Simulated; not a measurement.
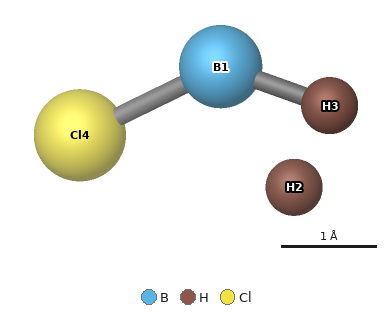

*The input geometry (ball-and-stick view, seen at a tilt; atoms are numbered from 1 in the order of the input).*

Bond lengths as drawn: B–Cl 1.74 Å and B–H 1.27 Å.

## Run report: BH2Cl, molecular dynamics (part 1 of 4)

BH2Cl, computed with RHF/def2-SVP.

It belongs to a series of runs on one base structure; here: dynamics from the highest image of the converged band. Figures and captions count atoms from 1; the log counts them from 0 in places.

## Input
```yaml
crystal:
  periodic: [false, false, false]
  atoms:
    - { symbol: B, position_ang: [0.311162, -0.027505, -0.499649] }
    - { symbol: H, position_ang: [0.509849, 0.028617, 0.980516] }
    - { symbol: H, position_ang: [1.241279, -0.011435, 0.3612] }
    - { symbol: Cl, position_ang: [-1.430089, 0.010323, -0.476967] }
basis:
  gaussian: { orbitals: def2-SVP }
hamiltonian:
  xc: hf
md:
  timestep: 0.5
  n_steps: 200
  ensemble: nve
  temperature: 300.0
  initial_velocities: maxwell_boltzmann
  seed: 7818
```

Hardware: 1 thread of Arm Neoverse V2, 24 GiB of memory available, shared host.

Launch command:
```bash
dft run input.yaml --threads 1 --pin off --max-ram 2048MiB --backend cpu --events-out ev --progress --plain --runs-dir out
```

## The program's output
```
Engine: dft, aarch64-unknown-linux-gnu
Functional definition: HF
  exchange = exact_x
  correlation = 0
448 factors; integrals over basis functions are off by at most 3.5e-4 eV
mean field evaluation 1: about -13197.5556 eV, gradient 1.2e1 eV
mean field evaluation 2: about -13197.5577 eV, gradient 1.2e1 eV
mean field evaluation 4: about -13198.2814 eV, gradient 1.7e0 eV
mean field evaluation 8: about -13198.3089 eV, gradient 8.7e-4 eV
mean field -13198.30889649 eV, -485.0289058109 hartree, gradient 1.2e-5 eV, S^2 0.000000; 0 other end points of the search recorded, 0 dependent functions left out
the calculation of the forces begins
reference -13198.30889649 eV, -485.0289058109 hartree; 12, 12 occupied and 30, 30 virtual orbitals, 448 factors
md step     0: t =     0.00 fs  T =   300.0 K  F+E_penalty+E_count = -13198.30889649 eV  E_kin = 0.077556 eV  conserved = -13198.23134049 eV  (28 SCF iters)
these checks for a lower state are left out or cut short: starts, cluster_reference, orbital_swaps, neighbouring_geometries, increment
448 factors; integrals over basis functions are off by at most 3.5e-4 eV
mean field evaluation 16: about -13198.3051 eV, gradient 1.2e-4 eV
mean field -13198.30509654 eV, -485.0287661652 hartree, gradient 2.1e-5 eV, S^2 0.000000; 0 other end points of the search recorded, 0 dependent functions left out
the calculation of the forces begins
reference -13198.30509654 eV, -485.0287661652 hartree; 12, 12 occupied and 30, 30 virtual orbitals, 448 factors
md step     1: t =     0.50 fs  T =   285.6 K  F+E_penalty+E_count = -13198.30509654 eV  E_kin = 0.073841 eV  conserved = -13198.23125543 eV  (26 SCF iters)
[... from here on the SCF iterations and repeated set-up lines of each step are left out, up to the last step ...]
md step     2: t =     1.00 fs  T =   248.0 K  F+E_penalty+E_count = -13198.29522121 eV  E_kin = 0.064122 eV  conserved = -13198.23109903 eV  (26 SCF iters)
md step     3: t =     1.50 fs  T =   196.2 K  F+E_penalty+E_count = -13198.28162364 eV  E_kin = 0.050712 eV  conserved = -13198.23091208 eV  (26 SCF iters)
md step     4: t =     2.00 fs  T =   141.0 K  F+E_penalty+E_count = -13198.26718521 eV  E_kin = 0.036453 eV  conserved = -13198.23073268 eV  (27 SCF iters)
md step     5: t =     2.50 fs  T =    93.3 K  F+E_penalty+E_count = -13198.25470937 eV  E_kin = 0.024119 eV  conserved = -13198.23059047 eV  (26 SCF iters)
md step     6: t =     3.00 fs  T =    61.6 K  F+E_penalty+E_count = -13198.24643686 eV  E_kin = 0.015931 eV  conserved = -13198.23050549 eV  (27 SCF iters)
md step     7: t =     3.50 fs  T =    51.2 K  F+E_penalty+E_count = -13198.24371484 eV  E_kin = 0.013227 eV  conserved = -13198.23048797 eV  (23 SCF iters)
md step     8: t =     4.00 fs  T =    63.0 K  F+E_penalty+E_count = -13198.24682221 eV  E_kin = 0.016283 eV  conserved = -13198.23053956 eV  (21 SCF iters)
md step     9: t =     4.50 fs  T =    94.0 K  F+E_penalty+E_count = -13198.25494199 eV  E_kin = 0.024289 eV  conserved = -13198.23065328 eV  (21 SCF iters)
md step    10: t =     5.00 fs  T =   137.2 K  F+E_penalty+E_count = -13198.26628011 eV  E_kin = 0.035467 eV  conserved = -13198.23081288 eV  (27 SCF iters)
md step    11: t =     5.50 fs  T =   183.1 K  F+E_penalty+E_count = -13198.27833782 eV  E_kin = 0.047346 eV  conserved = -13198.23099213 eV  (27 SCF iters)
md step    12: t =     6.00 fs  T =   221.2 K  F+E_penalty+E_count = -13198.28834321 eV  E_kin = 0.057188 eV  conserved = -13198.23115552 eV  (27 SCF iters)
md step    13: t =     6.50 fs  T =   242.0 K  F+E_penalty+E_count = -13198.29382221 eV  E_kin = 0.062560 eV  conserved = -13198.23126237 eV  (27 SCF iters)
md step    14: t =     7.00 fs  T =   239.7 K  F+E_penalty+E_count = -13198.29323606 eV  E_kin = 0.061960 eV  conserved = -13198.23127597 eV  (27 SCF iters)
md step    15: t =     7.50 fs  T =   214.1 K  F+E_penalty+E_count = -13198.28653756 eV  E_kin = 0.055361 eV  conserved = -13198.23117701 eV  (27 SCF iters)
md step    16: t =     8.00 fs  T =   172.0 K  F+E_penalty+E_count = -13198.27543769 eV  E_kin = 0.044460 eV  conserved = -13198.23097774 eV  (27 SCF iters)
md step    17: t =     8.50 fs  T =   125.5 K  F+E_penalty+E_count = -13198.26317972 eV  E_kin = 0.032452 eV  conserved = -13198.23072745 eV  (27 SCF iters)
md step    18: t =     9.00 fs  T =    89.9 K  F+E_penalty+E_count = -13198.25375025 eV  E_kin = 0.023248 eV  conserved = -13198.23050214 eV  (27 SCF iters)
md step    19: t =     9.50 fs  T =    78.6 K  F+E_penalty+E_count = -13198.25069953 eV  E_kin = 0.020322 eV  conserved = -13198.23037708 eV  (28 SCF iters)
md step    20: t =    10.00 fs  T =    99.0 K  F+E_penalty+E_count = -13198.25599168 eV  E_kin = 0.025598 eV  conserved = -13198.23039344 eV  (28 SCF iters)
md step    21: t =    10.50 fs  T =   150.3 K  F+E_penalty+E_count = -13198.26938431 eV  E_kin = 0.038847 eV  conserved = -13198.23053738 eV  (31 SCF iters)
md step    22: t =    11.00 fs  T =   224.0 K  F+E_penalty+E_count = -13198.28864547 eV  E_kin = 0.057901 eV  conserved = -13198.23074461 eV  (28 SCF iters)
md step    23: t =    11.50 fs  T =   307.9 K  F+E_penalty+E_count = -13198.31053780 eV  E_kin = 0.079610 eV  conserved = -13198.23092785 eV  (29 SCF iters)
md step    24: t =    12.00 fs  T =   391.3 K  F+E_penalty+E_count = -13198.33216024 eV  E_kin = 0.101149 eV  conserved = -13198.23101090 eV  (29 SCF iters)
md step    25: t =    12.50 fs  T =   468.8 K  F+E_penalty+E_count = -13198.35213453 eV  E_kin = 0.121182 eV  conserved = -13198.23095212 eV  (28 SCF iters)
md step    26: t =    13.00 fs  T =   543.6 K  F+E_penalty+E_count = -13198.37127759 eV  E_kin = 0.140528 eV  conserved = -13198.23074931 eV  (28 SCF iters)
md step    27: t =    13.50 fs  T =   627.6 K  F+E_penalty+E_count = -13198.39267649 eV  E_kin = 0.162247 eV  conserved = -13198.23042980 eV  (28 SCF iters)
md step    28: t =    14.00 fs  T =   739.9 K  F+E_penalty+E_count = -13198.42130857 eV  E_kin = 0.191274 eV  conserved = -13198.23003483 eV  (27 SCF iters)
md step    29: t =    14.50 fs  T =   904.5 K  F+E_penalty+E_count = -13198.46343788 eV  E_kin = 0.233830 eV  conserved = -13198.22960754 eV  (28 SCF iters)
md step    30: t =    15.00 fs  T =  1148.0 K  F+E_penalty+E_count = -13198.52597573 eV  E_kin = 0.296788 eV  conserved = -13198.22918773 eV  (27 SCF iters)
md step    31: t =    15.50 fs  T =  1497.3 K  F+E_penalty+E_count = -13198.61589232 eV  E_kin = 0.387079 eV  conserved = -13198.22881283 eV  (27 SCF iters)
md step    32: t =    16.00 fs  T =  1977.2 K  F+E_penalty+E_count = -13198.73967179 eV  E_kin = 0.511150 eV  conserved = -13198.22852165 eV  (27 SCF iters)
md step    33: t =    16.50 fs  T =  2608.7 K  F+E_penalty+E_count = -13198.90275428 eV  E_kin = 0.674396 eV  conserved = -13198.22835788 eV  (27 SCF iters)
md step    34: t =    17.00 fs  T =  3406.1 K  F+E_penalty+E_count = -13199.10890750 eV  E_kin = 0.880536 eV  conserved = -13198.22837168 eV  (27 SCF iters)
md step    35: t =    17.50 fs  T =  4374.4 K  F+E_penalty+E_count = -13199.35949373 eV  E_kin = 1.130873 eV  conserved = -13198.22862112 eV  (26 SCF iters)
md step    36: t =    18.00 fs  T =  5506.1 K  F+E_penalty+E_count = -13199.65261133 eV  E_kin = 1.423436 eV  conserved = -13198.22917524 eV  (27 SCF iters)
md step    37: t =    18.50 fs  T =  6776.9 K  F+E_penalty+E_count = -13199.98209065 eV  E_kin = 1.751976 eV  conserved = -13198.23011462 eV  (26 SCF iters)
md step    38: t =    19.00 fs  T =  8142.0 K  F+E_penalty+E_count = -13200.33638728 eV  E_kin = 2.104869 eV  conserved = -13198.23151807 eV  (26 SCF iters)
md step    39: t =    19.50 fs  T =  9532.2 K  F+E_penalty+E_count = -13200.69767371 eV  E_kin = 2.464275 eV  conserved = -13198.23339877 eV  (25 SCF iters)
md step    40: t =    20.00 fs  T = 10856.1 K  F+E_penalty+E_count = -13201.04207913 eV  E_kin = 2.806511 eV  conserved = -13198.23556856 eV  (25 SCF iters)
md step    41: t =    20.50 fs  T = 12011.1 K  F+E_penalty+E_count = -13201.34268192 eV  E_kin = 3.105115 eV  conserved = -13198.23756713 eV  (24 SCF iters)
md step    42: t =    21.00 fs  T = 12907.8 K  F+E_penalty+E_count = -13201.57577822 eV  E_kin = 3.336922 eV  conserved = -13198.23885578 eV  (24 SCF iters)
md step    43: t =    21.50 fs  T = 13495.0 K  F+E_penalty+E_count = -13201.72786640 eV  E_kin = 3.488735 eV  conserved = -13198.23913179 eV  (24 SCF iters)
md step    44: t =    22.00 fs  T = 13773.9 K  F+E_penalty+E_count = -13201.79932162 eV  E_kin = 3.560831 eV  conserved = -13198.23849042 eV  (24 SCF iters)
md step    45: t =    22.50 fs  T = 13790.9 K  F+E_penalty+E_count = -13201.80258794 eV  E_kin = 3.565232 eV  conserved = -13198.23735635 eV  (27 SCF iters)
md step    46: t =    23.00 fs  T = 13614.7 K  F+E_penalty+E_count = -13201.75590426 eV  E_kin = 3.519667 eV  conserved = -13198.23623772 eV  (24 SCF iters)
md step    47: t =    23.50 fs  T = 13308.9 K  F+E_penalty+E_count = -13201.67606537 eV  E_kin = 3.440610 eV  conserved = -13198.23545577 eV  (24 SCF iters)
md step    48: t =    24.00 fs  T = 12915.7 K  F+E_penalty+E_count = -13201.57398920 eV  E_kin = 3.338954 eV  conserved = -13198.23503488 eV  (24 SCF iters)
md step    49: t =    24.50 fs  T = 12454.9 K  F+E_penalty+E_count = -13201.45462589 eV  E_kin = 3.219830 eV  conserved = -13198.23479576 eV  (24 SCF iters)
md step    50: t =    25.00 fs  T = 11934.5 K  F+E_penalty+E_count = -13201.31985716 eV  E_kin = 3.085319 eV  conserved = -13198.23453813 eV  (24 SCF iters)
md step    51: t =    25.50 fs  T = 11363.1 K  F+E_penalty+E_count = -13201.17175618 eV  E_kin = 2.937599 eV  conserved = -13198.23415715 eV  (24 SCF iters)
md step    52: t =    26.00 fs  T = 10756.5 K  F+E_penalty+E_count = -13201.01441668 eV  E_kin = 2.780760 eV  conserved = -13198.23365629 eV  (24 SCF iters)
md step    53: t =    26.50 fs  T = 10138.4 K  F+E_penalty+E_count = -13200.85408767 eV  E_kin = 2.620989 eV  conserved = -13198.23309896 eV  (27 SCF iters)
md step    54: t =    27.00 fs  T =  9537.9 K  F+E_penalty+E_count = -13200.69829360 eV  E_kin = 2.465734 eV  conserved = -13198.23255962 eV  (27 SCF iters)
md step    55: t =    27.50 fs  T =  8984.3 K  F+E_penalty+E_count = -13200.55470843 eV  E_kin = 2.322616 eV  conserved = -13198.23209237 eV  (27 SCF iters)
md step    56: t =    28.00 fs  T =  8504.3 K  F+E_penalty+E_count = -13200.43025827 eV  E_kin = 2.198528 eV  conserved = -13198.23172984 eV  (27 SCF iters)
md step    57: t =    28.50 fs  T =  8119.6 K  F+E_penalty+E_count = -13200.33056877 eV  E_kin = 2.099086 eV  conserved = -13198.23148308 eV  (27 SCF iters)
md step    58: t =    29.00 fs  T =  7846.1 K  F+E_penalty+E_count = -13200.25972587 eV  E_kin = 2.028373 eV  conserved = -13198.23135248 eV  (27 SCF iters)
md step    59: t =    29.50 fs  T =  7693.4 K  F+E_penalty+E_count = -13200.22022479 eV  E_kin = 1.988890 eV  conserved = -13198.23133503 eV  (27 SCF iters)
md step    60: t =    30.00 fs  T =  7665.0 K  F+E_penalty+E_count = -13200.21299396 eV  E_kin = 1.981563 eV  conserved = -13198.23143139 eV  (27 SCF iters)
md step    61: t =    30.50 fs  T =  7758.5 K  F+E_penalty+E_count = -13200.23738615 eV  E_kin = 2.005733 eV  conserved = -13198.23165326 eV  (27 SCF iters)
md step    62: t =    31.00 fs  T =  7964.5 K  F+E_penalty+E_count = -13200.29102724 eV  E_kin = 2.058994 eV  conserved = -13198.23203327 eV  (27 SCF iters)
md step    63: t =    31.50 fs  T =  8265.2 K  F+E_penalty+E_count = -13200.36937460 eV  E_kin = 2.136731 eV  conserved = -13198.23264402 eV  (27 SCF iters)
md step    64: t =    32.00 fs  T =  8630.2 K  F+E_penalty+E_count = -13200.46471444 eV  E_kin = 2.231080 eV  conserved = -13198.23363481 eV  (28 SCF iters)
md step    65: t =    32.50 fs  T =  9008.3 K  F+E_penalty+E_count = -13200.56411339 eV  E_kin = 2.328825 eV  conserved = -13198.23528858 eV  (24 SCF iters)
md step    66: t =    33.00 fs  T =  9313.2 K  F+E_penalty+E_count = -13200.64568956 eV  E_kin = 2.407642 eV  conserved = -13198.23804799 eV  (28 SCF iters)
md step    67: t =    33.50 fs  T =  9402.9 K  F+E_penalty+E_count = -13200.67321341 eV  E_kin = 2.430846 eV  conserved = -13198.24236766 eV  (24 SCF iters)
md step    68: t =    34.00 fs  T =  9067.4 K  F+E_penalty+E_count = -13200.59210771 eV  E_kin = 2.344107 eV  conserved = -13198.24800049 eV  (25 SCF iters)
md step    69: t =    34.50 fs  T =  8070.8 K  F+E_penalty+E_count = -13200.33861623 eV  E_kin = 2.086460 eV  conserved = -13198.25215601 eV  (26 SCF iters)
md step    70: t =    35.00 fs  T =  6348.8 K  F+E_penalty+E_count = -13199.88866197 eV  E_kin = 1.641279 eV  conserved = -13198.24738270 eV  (24 SCF iters)
md step    71: t =    35.50 fs  T =  4402.6 K  F+E_penalty+E_count = -13199.36520770 eV  E_kin = 1.138162 eV  conserved = -13198.22704600 eV  (26 SCF iters)
md step    72: t =    36.00 fs  T =  3454.0 K  F+E_penalty+E_count = -13199.09939431 eV  E_kin = 0.892927 eV  conserved = -13198.20646775 eV  (24 SCF iters)
md step    73: t =    36.50 fs  T =  4512.9 K  F+E_penalty+E_count = -13199.38262468 eV  E_kin = 1.166686 eV  conserved = -13198.21593860 eV  (24 SCF iters)
md step    74: t =    37.00 fs  T =  7092.5 K  F+E_penalty+E_count = -13200.07832535 eV  E_kin = 1.833559 eV  conserved = -13198.24476675 eV  (24 SCF iters)
md step    75: t =    37.50 fs  T =  9678.1 K  F+E_penalty+E_count = -13200.76243303 eV  E_kin = 2.501979 eV  conserved = -13198.26045417 eV  (23 SCF iters)
md step    76: t =    38.00 fs  T = 11224.7 K  F+E_penalty+E_count = -13201.16042120 eV  E_kin = 2.901799 eV  conserved = -13198.25862182 eV  (23 SCF iters)
md step    77: t =    38.50 fs  T = 11596.3 K  F+E_penalty+E_count = -13201.24794776 eV  E_kin = 2.997882 eV  conserved = -13198.25006549 eV  (23 SCF iters)
md step    78: t =    39.00 fs  T = 11119.7 K  F+E_penalty+E_count = -13201.11673595 eV  E_kin = 2.874669 eV  conserved = -13198.24206728 eV  (24 SCF iters)
md step    79: t =    39.50 fs  T = 10171.4 K  F+E_penalty+E_count = -13200.86608154 eV  E_kin = 2.629507 eV  conserved = -13198.23657501 eV  (25 SCF iters)
md step    80: t =    40.00 fs  T =  9029.1 K  F+E_penalty+E_count = -13200.56740969 eV  E_kin = 2.334196 eV  conserved = -13198.23321374 eV  (24 SCF iters)
md step    81: t =    40.50 fs  T =  7867.5 K  F+E_penalty+E_count = -13200.26514456 eV  E_kin = 2.033917 eV  conserved = -13198.23122760 eV  (24 SCF iters)
md step    82: t =    41.00 fs  T =  6790.6 K  F+E_penalty+E_count = -13199.98556798 eV  E_kin = 1.755501 eV  conserved = -13198.23006713 eV  (25 SCF iters)
md step    83: t =    41.50 fs  T =  5858.3 K  F+E_penalty+E_count = -13199.74390351 eV  E_kin = 1.514490 eV  conserved = -13198.22941343 eV  (25 SCF iters)
md step    84: t =    42.00 fs  T =  5103.8 K  F+E_penalty+E_count = -13199.54852441 eV  E_kin = 1.319432 eV  conserved = -13198.22909237 eV  (25 SCF iters)
md step    85: t =    42.50 fs  T =  4542.2 K  F+E_penalty+E_count = -13199.40324511 eV  E_kin = 1.174239 eV  conserved = -13198.22900619 eV  (25 SCF iters)
md step    86: t =    43.00 fs  T =  4175.7 K  F+E_penalty+E_count = -13199.30858964 eV  E_kin = 1.079494 eV  conserved = -13198.22909591 eV  (25 SCF iters)
md step    87: t =    43.50 fs  T =  3996.8 K  F+E_penalty+E_count = -13199.26256491 eV  E_kin = 1.033247 eV  conserved = -13198.22931833 eV  (26 SCF iters)
md step    88: t =    44.00 fs  T =  3990.5 K  F+E_penalty+E_count = -13199.26125163 eV  E_kin = 1.031621 eV  conserved = -13198.22963058 eV  (26 SCF iters)
md step    89: t =    44.50 fs  T =  4136.8 K  F+E_penalty+E_count = -13199.29943251 eV  E_kin = 1.069456 eV  conserved = -13198.22997656 eV  (29 SCF iters)
md step    90: t =    45.00 fs  T =  4414.2 K  F+E_penalty+E_count = -13199.37144026 eV  E_kin = 1.141161 eV  conserved = -13198.23027891 eV  (23 SCF iters)
md step    91: t =    45.50 fs  T =  4803.8 K  F+E_penalty+E_count = -13199.47231681 eV  E_kin = 1.241871 eV  conserved = -13198.23044609 eV  (22 SCF iters)
md step    92: t =    46.00 fs  T =  5294.5 K  F+E_penalty+E_count = -13199.59915203 eV  E_kin = 1.368746 eV  conserved = -13198.23040638 eV  (23 SCF iters)
md step    93: t =    46.50 fs  T =  5887.1 K  F+E_penalty+E_count = -13199.75210292 eV  E_kin = 1.521937 eV  conserved = -13198.23016625 eV  (23 SCF iters)
md step    94: t =    47.00 fs  T =  6593.0 K  F+E_penalty+E_count = -13199.93428787 eV  E_kin = 1.704428 eV  conserved = -13198.22985938 eV  (22 SCF iters)
md step    95: t =    47.50 fs  T =  7427.8 K  F+E_penalty+E_count = -13200.14995103 eV  E_kin = 1.920229 eV  conserved = -13198.22972157 eV  (22 SCF iters)
md step    96: t =    48.00 fs  T =  8399.2 K  F+E_penalty+E_count = -13200.40132146 eV  E_kin = 2.171357 eV  conserved = -13198.22996462 eV  (22 SCF iters)
md step    97: t =    48.50 fs  T =  9497.4 K  F+E_penalty+E_count = -13200.68588990 eV  E_kin = 2.455258 eV  conserved = -13198.23063166 eV  (22 SCF iters)
md step    98: t =    49.00 fs  T = 10693.0 K  F+E_penalty+E_count = -13200.99594693 eV  E_kin = 2.764362 eV  conserved = -13198.23158488 eV  (22 SCF iters)
md step    99: t =    49.50 fs  T = 11943.9 K  F+E_penalty+E_count = -13201.32042126 eV  E_kin = 3.087742 eV  conserved = -13198.23267942 eV  (22 SCF iters)
md step   100: t =    50.00 fs  T = 13200.7 K  F+E_penalty+E_count = -13201.64665127 eV  E_kin = 3.412638 eV  conserved = -13198.23401295 eV  (21 SCF iters)
md step   101: t =    50.50 fs  T = 14399.8 K  F+E_penalty+E_count = -13201.95875719 eV  E_kin = 3.722632 eV  conserved = -13198.23612544 eV  (21 SCF iters)
md step   102: t =    51.00 fs  T = 15433.8 K  F+E_penalty+E_count = -13202.23005093 eV  E_kin = 3.989956 eV  conserved = -13198.24009443 eV  (23 SCF iters)
md step   103: t =    51.50 fs  T = 16096.7 K  F+E_penalty+E_count = -13202.40869413 eV  E_kin = 4.161323 eV  conserved = -13198.24737107 eV  (23 SCF iters)
md step   104: t =    52.00 fs  T = 16021.7 K  F+E_penalty+E_count = -13202.40053838 eV  E_kin = 4.141939 eV  conserved = -13198.25859933 eV  (23 SCF iters)
md step   105: t =    52.50 fs  T = 14696.5 K  F+E_penalty+E_count = -13202.06920025 eV  E_kin = 3.799332 eV  conserved = -13198.26986833 eV  (23 SCF iters)
md step   106: t =    53.00 fs  T = 11764.6 K  F+E_penalty+E_count = -13201.30844750 eV  E_kin = 3.041372 eV  conserved = -13198.26707523 eV  (24 SCF iters)
md step   107: t =    53.50 fs  T =  7804.5 K  F+E_penalty+E_count = -13200.25062515 eV  E_kin = 2.017615 eV  conserved = -13198.23301051 eV  (24 SCF iters)
md step   108: t =    54.00 fs  T =  4858.6 K  F+E_penalty+E_count = -13199.44994123 eV  E_kin = 1.256057 eV  conserved = -13198.19388399 eV  (24 SCF iters)
md step   109: t =    54.50 fs  T =  4805.8 K  F+E_penalty+E_count = -13199.45212584 eV  E_kin = 1.242393 eV  conserved = -13198.20973308 eV  (24 SCF iters)
```

The run behind this (4 atoms in its input) took 33 s on one thread of Arm Neoverse V2. The machine was shared with other jobs. The program was a development build.
